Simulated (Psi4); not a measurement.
Polarizability calculation, with input and output: SnCl2

SnCl2, SMILES [Cl][Sn][Cl], computed with PBE/def2-SVP, RKS, core potentials def2 (Psi4 1.11).

The geometry comes from this level: PBE0-D4/def2-TZVP.

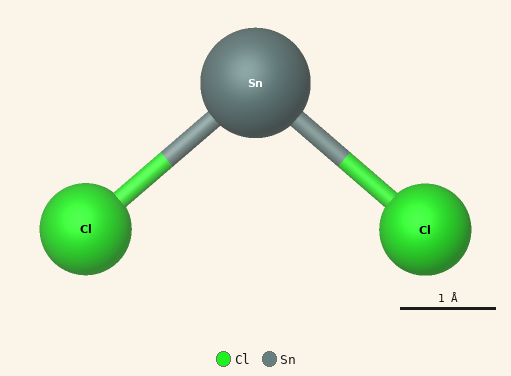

The input geometry (ball-and-stick view, seen on its broad side). Sticks mark near contacts. Bond lengths as drawn: Cl–Sn 2.36 Å.

The input (cl2sn.dat):
```
memory 1.6 GB

molecule geom {
  0 1
  Cl     1.154200     1.220700     0.756000
  Sn    -0.796900     0.518900    -0.376600
  Cl    -0.368200    -1.804500    -0.392600
  symmetry c1
}

set {
  basis def2-SVP
  puream true
  scf_type pk
  dft_radial_points 99
  dft_spherical_points 590
  d_convergence 1e-05
  e_convergence 1e-05
}

e_tot = properties('pbe', properties=['dipole_polarizabilities'])
```

Command:
```bash
psi4 cl2sn.dat cl2sn.out -n 1
```

The program's output:
```
Psi4 1.11 release

   => Loading Basis Set <=

    Name: DEF2-SVP
    Role: ORBITAL
    Keyword: BASIS

    !!!  WARNING: ECP capability is in beta. Please check occupations closely.  !!!

         ---------------------------------------------------------
                                   SCF
                              RKS Reference
                        1 Threads,   1525 MiB Core
         ---------------------------------------------------------

  ==> Geometry <==

    Molecular point group: c1
    Full point group: Cs

    Geometry (in Angstrom), charge = 0, multiplicity = 1:

       Center              X                  Y                   Z               Mass
    ------------   -----------------  -----------------  -----------------  -----------------
         CL           1.771640920976     1.004910468349    -0.000000000000    34.968852682000
         SN          -0.483403132348     0.300017903792     0.000000000000   119.902201630000
         CL          -0.114134443129    -2.033620432618     0.000000000000    34.968852682000

  Running in c1 symmetry.

  Rotational constants: A =      0.16002  B =      0.07539  C =      0.05125 [cm^-1]
  Rotational constants: A =   4797.17458  B =   2260.14019  C =   1536.31904 [MHz]
  Nuclear repulsion =  210.297974598311555

  Charge       = 0
  Multiplicity = 1
  Electrons    = 56
  Nalpha       = 28
  Nbeta        = 28

  ==> Algorithm <==

  SCF Algorithm Type is PK.
  DIIS enabled.
  MOM disabled.
  Fractional occupation disabled.
  Guess Type is SAD.
  Energy threshold   = 1.00e-05
  Density threshold  = 1.00e-05
  Integral threshold = 1.00e-12

  ==> Primary Basis <==

  Basis Set: DEF2-SVP
    Blend: DEF2-SVP
    Number of shells: 26
    Number of basis functions: 62
    Number of Cartesian functions: 66
    Spherical Harmonics?: true
    Max angular momentum: 2

  Core potential: DEF2-SVP
    Number of shells: 4
    Number of ECP primitives: 18
    Number of ECP core electrons: 28
    Max angular momentum: 3

  ==> DFT Potential <==

   => LibXC <=

    Version 7.1.2

   => Composite Functional: PBE <=

    PBE GGA Exchange-Correlation Functional

    Deriv               =              1
    GGA                 =           TRUE
    Meta                =          FALSE

    Exchange Hybrid     =          FALSE
    MP2 Hybrid          =          FALSE

   => Exchange Functionals <=

    1.0000     XC_GGA_X_PBE

   => Correlation Functionals <=

    1.0000     XC_GGA_C_PBE

   => LibXC Density Thresholds  <==

    XC_GGA_C_PBE:  1.00E-12
    XC_GGA_X_PBE:  1.00E-15

   => Molecular Quadrature <=

    Radial Scheme          =       TREUTLER
    Pruning Scheme         =           NONE
    Nuclear Scheme         =       TREUTLER

    Blocking Scheme        =         OCTREE
    BS radius alpha        =              1
    Pruning alpha          =              1
    Radial Points          =             99
    Spherical Points       =            590
    Total Points           =         162344
    Total Blocks           =           1313
    Max Points             =            255
    Max Functions          =             60
    Weights Tolerance      =       1.00E-15

  ==> Integral Setup <==

  Using in-core PK algorithm.
   Calculation information:
      Number of atoms:                   3
      Number of AO shells:              26
      Number of primitives:             59
      Number of atomic orbitals:        66
      Number of basis functions:        62

      Integral cutoff                 1.00e-12
      Number of threads:                 1

  Performing in-core PK
  Using 3816162 doubles for integral storage.
  We computed 53535 shell quartets total.
  Whereas there are 61776 unique shell quartets.

  ==> DiskJK: Disk-Based J/K Matrices <==

    J tasked:                  Yes
    K tasked:                   No
    wK tasked:                  No
    Memory [MiB]:              926
    Schwarz Cutoff:          1E-12

  Cached 100.0% of DFT collocation blocks in 0.213 [GiB].

  Minimum eigenvalue in the overlap matrix is 2.8770825823E-02.
  Reciprocal condition number of the overlap matrix is 8.8282717083E-03.
    Using symmetric orthogonalization.

  ==> Pre-Iterations <==

  SCF Guess: Superposition of Atomic Densities via on-the-fly atomic UHF (no occupation information).

   -------------------------
    Irrep   Nso     Nmo
   -------------------------
     A         62      62
   -------------------------
    Total      62      62
   -------------------------

  ==> Iterations <==

                        Total Energy        Delta E     RMS |[F,P]|

   @RKS iter SAD: -1132.96471227247207   -1.13296e+03   0.00000e+00
   @RKS iter   1: -1134.07126670884054   -1.10655e+00   5.98524e-03 ADIIS/DIIS
   @RKS iter   2: -1134.08497742276199   -1.37107e-02   5.44912e-03 ADIIS/DIIS
   @RKS iter   3: -1134.13823026747536   -5.32528e-02   8.14758e-04 ADIIS/DIIS
   @RKS iter   4: -1134.14021215115872   -1.98188e-03   3.02568e-04 ADIIS/DIIS
   @RKS iter   5: -1134.14041914529162   -2.06994e-04   5.23569e-05 DIIS
   @RKS iter   6: -1134.14042538380363   -6.23851e-06   1.25286e-05 DIIS
   @RKS iter   7: -1134.14042590190297   -5.18099e-07   2.21908e-06 DIIS
  Energy and wave function converged.

  ==> Post-Iterations <==

   Electrons on quadrature grid:
      Ntotal   =   56.0000010020 ; deviation = 1.002e-06

    Orbital Energies [Eh]
    ---------------------

    Doubly Occupied:

       1A   -100.620862     2A   -100.620788     3A     -9.156224
       4A     -9.156165     5A     -6.983186     6A     -6.983135
       7A     -6.979105     8A     -6.979053     9A     -6.977154
      10A     -6.977103    11A     -4.933349    12A     -3.318071
      13A     -3.312845    14A     -3.310311    15A     -0.980695
      16A     -0.977906    17A     -0.977252    18A     -0.975725
      19A     -0.971557    20A     -0.728201    21A     -0.710626
      22A     -0.442198    23A     -0.325424    24A     -0.293005
      25A     -0.291659    26A     -0.272206    27A     -0.260837
      28A     -0.247150

    Virtual:

      29A     -0.131964    30A     -0.046102    31A     -0.038773
      32A      0.107394    33A      0.181362    34A      0.183210
      35A      0.189076    36A      0.273012    37A      0.280323
      38A      0.281962    39A      0.345596    40A      0.414784
      41A      0.553027    42A      0.614194    43A      0.714969
      44A      0.726733    45A      0.727319    46A      0.728343
      47A      0.731762    48A      0.752764    49A      0.755636
      50A      0.764072    51A      0.770425    52A      0.831279
      53A      0.881315    54A      0.908832    55A      0.917513
      56A      0.949605    57A      1.167937    58A      1.187488
      59A     14.231084    60A     14.542934    61A     14.736082
      62A     51.477927

    Final Occupation by Irrep:
              A
    DOCC [    28 ]
    NA   [    28 ]
    NB   [    28 ]

  @RKS Final Energy: -1134.14042590190297

   => Energetics <=

    Nuclear Repulsion Energy =            210.2979745983115549
    One-Electron Energy =               -2067.0638051106770945
    Two-Electron Energy =                 796.8392254518371374
    DFT Exchange-Correlation Energy =     -74.2138208413746128
    Empirical Dispersion Energy =           0.0000000000000000
    VV10 Nonlocal Energy =                  0.0000000000000000
    Total Energy =                      -1134.1404259019029723

Computation Completed

Properties will be evaluated at   0.000000,   0.000000,   0.000000 [a0]

Properties computed using the PBE density matrix

 Multipole Moments:

 ------------------------------------------------------------------------------------
     Multipole            Electronic (a.u.)      Nuclear  (a.u.)        Total (a.u.)
 ------------------------------------------------------------------------------------

 L = 1.  Multiply by 2.5417464519 to convert [e a0] to [Debye]
 Dipole X            :        -34.0859402           33.1509764           -0.9349638
 Dipole Y            :         21.1557124          -20.5747249            0.5809875
 Dipole Z            :          0.0000060           -0.0000000            0.0000060
 Magnitude           :                                                    1.1007742

 ------------------------------------------------------------------------------------

         ---------------------------------------------------------
                       CPSCF Linear Response Solver
         ---------------------------------------------------------

   ==> Requested Responses <==

    Dipole polarizabilities

   ==> Coupled-Perturbed RKS Solver <==

    Maxiter             =         100
    Convergence         =   1.000E-06
    Number of equations =           3
   -----------------------------------------------------
     Iter   Residual RMS      Max RMS  Remain  Time [s]
   -----------------------------------------------------
    Guess      3.494e+00    3.702e+00       3         1
        1      1.086e+00    1.383e+00       3         1
        2      2.101e-01    3.004e-01       3         2
        3      5.797e-02    8.441e-02       3         3
        4      2.027e-02    3.163e-02       3         3
        5      4.730e-03    7.388e-03       3         4
        6      9.617e-04    1.616e-03       3         5
        7      2.013e-04    3.066e-04       3         5
        8      2.041e-05    3.202e-05       2         6
        9      3.534e-06    5.661e-06       2         7
       10      9.374e-07    1.507e-06       2         7
       11      1.418e-07    1.962e-07       0         8
   -----------------------------------------------------

    Solver has converged.

   ==> Response Properties <==

    => Dipole polarizabilities <=

              X          Y          Z
    ----- ---------- ---------- ----------
      X     59.80497    5.85561    0.00001
      Y      5.85561   65.60193   -0.00001
      Z      0.00001   -0.00000   35.45686

	total time  =         11 seconds =       0.18 minutes

    Psi4 run time: 0:00:10.92
```

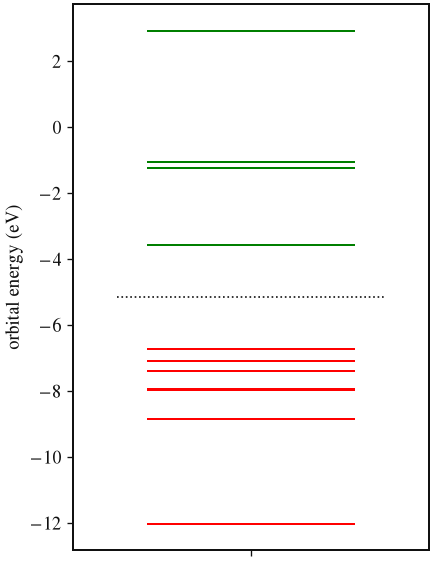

Orbital energies near the frontier; the dotted line parts filled from empty levels, and levels within 0.02 eV of each other stand side by side. Highest filled −6.73 eV, lowest empty −3.59 eV, 3.14 eV apart.

Results in brief:

- outcome: converged
- total energy: −1134.140426 hartree
- basis functions: 62
- HOMO: −6.73 eV
- LUMO: −3.59 eV
- dipole moment: 2.80 D
- hardware: 1 thread of Intel Xeon @ 2.90GHz (Ice Lake), 16 GiB of memory available, shared host
- wall time: 12 s
- peak memory: 0.46 GiB
